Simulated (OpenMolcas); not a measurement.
**Multiconfigurational calculation for Cm⁴⁺ complex (part 2 of 2)**

The same run, continued: Cm⁴⁺ with 2 ligands (Cl; linear, 2.35 Å), with no charges around it. Method: state-averaged CASSCF, active space 6 electrons in the shell 5f, basis ANO-RCC-VTZP on the metal and ANO-RCC-VTZP on the ligands, DKH2 scalar Hamiltonian, spin-orbit coupling by RASSI with atomic mean-field integrals (OpenMolcas).

## The program's output (extracts), continued
```
--- RASSI ---
SPIN-FREE ENERGIES:
  (Shifted by EMIN (a.u.) =     -32112.3623730715)

 SF State       Relative EMIN(au)   Rel lowest level(eV)    D:o, cm**(-1)      Abs_M

     1             0.0000000000        0.0000000000              0.0000         0.0
     2             0.0302764693        0.8238647011           6644.9169         1.0
     3             0.0302764693        0.8238647011           6644.9169         1.0
     4             0.0491706473        1.3380014748          10791.7097         2.0
     5             0.0491706473        1.3380014748          10791.7097         2.0
     6             0.0591757335        1.6102537419          12987.5723         3.0
     7             0.0591757335        1.6102537419          12987.5723         3.0
     8             0.1098818812        2.9900383105          24116.2854         0.0
     9             0.1106415633        3.0107103125          24283.0163         1.0
    10             0.1106415633        3.0107103125          24283.0163         1.0
    11             0.1129559291        3.0736874164          24790.9609         5.0
    12             0.1129559291        3.0736874164          24790.9609         5.0
    13             0.1135310631        3.0893376091          24917.1882         4.0
    14             0.1135310631        3.0893376091          24917.1882         4.0
    15             0.1188060094        3.2328762106          26074.9051         6.0
    16             0.1188060094        3.2328762106          26074.9051         6.0
    17             0.1193669064        3.2481389947          26198.0078         3.0
    18             0.1193669064        3.2481389947          26198.0078         3.0
    19             0.1210285378        3.2933542890          26562.6937         2.0
    20             0.1210285378        3.2933542890          26562.6937         2.0
    21             0.1247634347        3.3949860109          27382.4088         1.0
    22             0.1247634347        3.3949860109          27382.4088         1.0
    23             0.1264765525        3.4416023223          27758.3947         2.0
    24             0.1264765525        3.4416023223          27758.3947         2.0
    25             0.1285597937        3.4982902031          28215.6133         0.0
    26             0.1318430008        3.5876308180          28936.1940         7.0
    27             0.1318430008        3.5876308180          28936.1940         7.0
    28             0.1357542976        3.6940626272          29794.6244         2.0
    29             0.1357542976        3.6940626272          29794.6244         2.0
    30             0.1363747672        3.7109464632          29930.8017         0.0
    31             0.1373868543        3.7384867568          30152.9292         1.0
    32             0.1373868543        3.7384867568          30152.9292         1.0
    33             0.1401729974        3.8143015725          30764.4169         3.0
    34             0.1401729974        3.8143015725          30764.4169         3.0
    35             0.1419295503        3.8620998139          31149.9357         8.0
    36             0.1419295503        3.8620998139          31149.9357         8.0
    37             0.1430746756        3.8932602586          31401.2617         1.0
    38             0.1430746756        3.8932602586          31401.2617         1.0
    39             0.1432523433        3.8980948450          31440.2552         4.0
    40             0.1432523433        3.8980948450          31440.2552         4.0
Eigenvalues of complex Hamiltonian:
   -----------------------------------
  (Shifted by EMIN (a.u.) =     -32112.3623730715)

 SO State       Relative EMIN(au)   Rel lowest level(eV)    D:o, cm**(-1)      Omega

     1            -0.0432643947        0.0000000000              0.0000         0.0
     2            -0.0379099787        0.1457010837           1175.1585         1.0
     3            -0.0379099787        0.1457010837           1175.1585         1.0
     4            -0.0288995736        0.3908866968           3152.7138         2.0
     5            -0.0288995736        0.3908866968           3152.7138         2.0
     6            -0.0202496675        0.6262626324           5051.1488         3.0
     7            -0.0202496675        0.6262626324           5051.1488         3.0
     8            -0.0093488733        0.9228883544           7443.5966         0.0
     9            -0.0026521995        1.1051141308           8913.3466         0.0
    10            -0.0006238955        1.1603070945           9358.5079         1.0
    11            -0.0006238955        1.1603070944           9358.5079         1.0
    12             0.0052387622        1.3198381372          10645.2125         1.0
    13             0.0052387622        1.3198381372          10645.2125         1.0
    14             0.0064348975        1.3523866382          10907.7339         2.0
    15             0.0064348975        1.3523866381          10907.7339         2.0
    16             0.0103085450        1.4577939544          11757.9012         2.0
    17             0.0103085450        1.4577939544          11757.9012         2.0
    18             0.0112354923        1.4830174763          11961.3426         3.0
    19             0.0112354923        1.4830174763          11961.3426         3.0
    20             0.0138441303        1.5540021328          12533.8725         4.0
    21             0.0138441303        1.5540021328          12533.8725         4.0
    22             0.0142165742        1.5641368461          12615.6145         0.0
    23             0.0160323557        1.6135467798          13014.1324         0.0
    24             0.0226454713        1.7934988220          14465.5436         1.0
    25             0.0226454713        1.7934988220          14465.5436         1.0
    26             0.0237845211        1.8244939456          14715.5361         1.0
    27             0.0237845211        1.8244939456          14715.5361         1.0
    28             0.0285439436        1.9540044312          15760.1086         2.0
    29             0.0285439436        1.9540044313          15760.1086         2.0
    30             0.0327536612        2.0685566820          16684.0348         3.0
    31             0.0327536612        2.0685566820          16684.0348         3.0
    32             0.0333406699        2.0845300014          16812.8683         0.0
    33             0.0335821429        2.0911008174          16865.8655         0.0
    34             0.0361686485        2.1614832197          17433.5379         4.0
    35             0.0361686485        2.1614832197          17433.5379         4.0
    36             0.0398593103        2.2619112443          18243.5445         5.0
    37             0.0398593103        2.2619112443          18243.5445         5.0
    38             0.0400379313        2.2667717688          18282.7473         1.0
    39             0.0400379313        2.2667717688          18282.7473         1.0
    40             0.0445796025        2.3903569383          19279.5289         2.0
    41             0.0445796025        2.3903569384          19279.5289         2.0
Weights of the five most important spin-orbit-free states for each spin-orbit state.

 SO State  Total energy (au)           Spin-free states, spin, and weights
 -------------------------------------------------------------------------------------------------------
    1        -0.043264       1 3.0  0.4361    8 2.0  0.1011    2 3.0  0.0951    3 3.0  0.0951   10 2.0  0.0574
    2        -0.037910       1 3.0  0.5286    3 3.0  0.1211    8 2.0  0.0920    2 3.0  0.0775    9 2.0  0.0761
    3        -0.037910       1 3.0  0.5286    2 3.0  0.1211    8 2.0  0.0920    3 3.0  0.0775   10 2.0  0.0761
    4        -0.028900       1 3.0  0.6715    2 3.0  0.0827    3 3.0  0.0827    8 2.0  0.0546   10 2.0  0.0290
    5        -0.028900       1 3.0  0.6715    2 3.0  0.0827    3 3.0  0.0827    8 2.0  0.0546    9 2.0  0.0290
    6        -0.020250       1 3.0  0.8080    2 3.0  0.0314    3 3.0  0.0314   10 2.0  0.0281    9 2.0  0.0281
    7        -0.020250       1 3.0  0.8080    2 3.0  0.0314    3 3.0  0.0314   10 2.0  0.0281    9 2.0  0.0281
    8        -0.009349       4 3.0  0.1232    5 3.0  0.1232    2 3.0  0.1201    3 3.0  0.1201    7 3.0  0.0871
    9        -0.002652       1 3.0  0.2805    7 3.0  0.1120    6 3.0  0.1120    4 3.0  0.0930    5 3.0  0.0930
   10        -0.000624       3 3.0  0.2943    2 3.0  0.1939    5 3.0  0.1400    4 3.0  0.1400    9 2.0  0.0405
   11        -0.000624       2 3.0  0.2943    3 3.0  0.1939    4 3.0  0.1400    5 3.0  0.1400   10 2.0  0.0405
   12         0.005239       1 3.0  0.2694    4 3.0  0.1424    5 3.0  0.1424    2 3.0  0.1142    3 3.0  0.0820
```

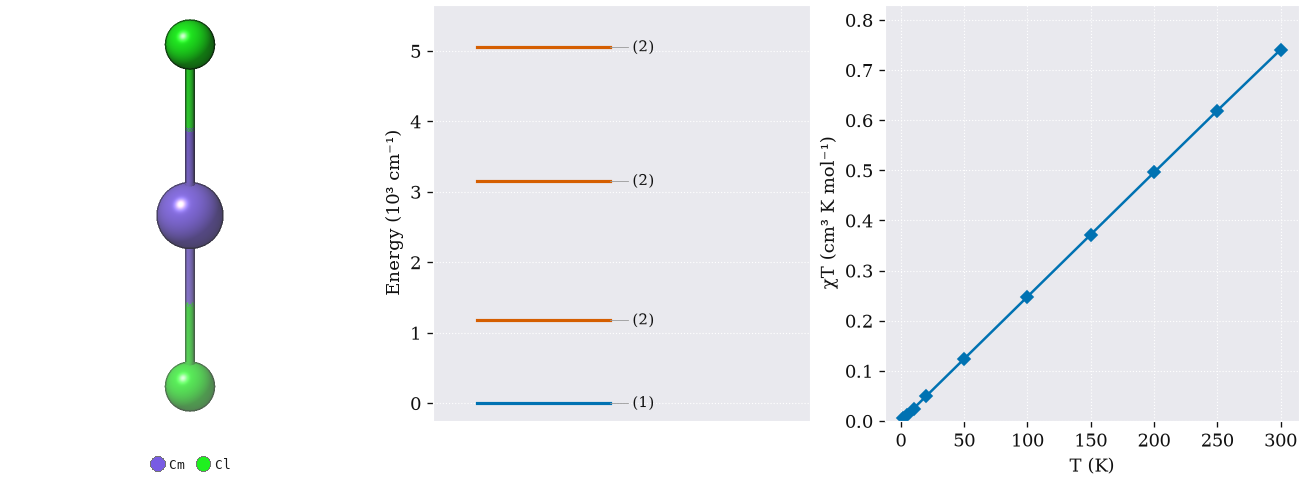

**Figure 1.** Cm⁴⁺ (5f⁶) with 2 ligands, Cl⁻, at 2.35 Å (arrangement: linear, D∞h), and its levels and susceptibility. Labels give the representation in O, Td, D4 or D3 as the site allows (double group for half-integer spin) where it could be assigned and, in brackets, the degeneracy; spin-free states, where drawn, share the zero of the spin-orbit levels. Powder susceptibility by Van Vleck's formula. The ground level is non-degenerate, 68 % from states of spin multiplicity 7 (of the 140 states of multiplicity 5, 85 enter the spin-orbit step). The next level lies at 1,180 cm⁻¹. χT is close to 0 cm³ K mol⁻¹ at 2 K and 0.741 at 300 K, an effective moment of 2.43 μB. The active orbitals hold 84 to 100 % metal character (Löwdin), and the Mulliken charge of the metal is +2.08.

## Key numbers

```
                                 quantity                                                                 value
                                  outcome                                                             converged
      energy of the lowest spin-free term                                                  −32112.36237 hartree
    energy of the lowest spin-orbit level                                                  −32112.40564 hartree
largest spread among components of a term                                                              0.0 cm⁻¹
                                 hardware  1 thread of Arm Neoverse V1, 24 GiB of memory available, shared host
                                wall time                                                               3.1 min
                              peak memory                                                               1.1 GiB
```

## Notes

Without dynamic correlation the splittings between terms come out too large, often by 20 to 50 %. Caveats: high states of lower spin cut, order of 5f levels may be wrong; covalent bonds, ligand orbitals missing from the active space; distances are set from ionic radii, not optimised; spin-free states above about 45,000 cm⁻¹ are left out of the spin-orbit step.
